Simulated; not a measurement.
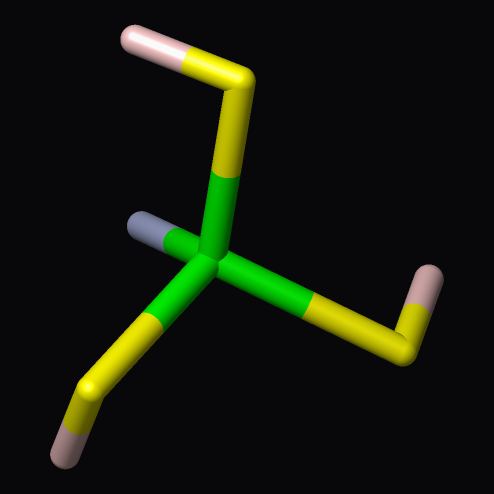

Source: calculation with the program.

Every bond is drawn as one stick, whatever its order. Colours: fluorine light blue, zirconium green, sulfur yellow, hydrogen pink.

The species is neutral and a spin singlet.

Q: What is the molecular formula?

A: FH₃S₃Zr, 8 atoms: 1 fluorine, 3 hydrogen, 3 sulfur and 1 zirconium.

Q: How many atoms are distinct by symmetry?

A: 4: 1 F, 1 Zr, 3 S, 3 H.

Q: What is the point group of this geometry?

A: C3.

Q: What is its SMILES?

A: [F][Zr]([SH])([SH])[SH]

A run of the PBE0-D4/def2-TZVP relaxation behind this (8 atoms in its input) took 59 s of wall time on 4 threads of Arm Neoverse V1. The host was shared with other jobs. The program was a development build.
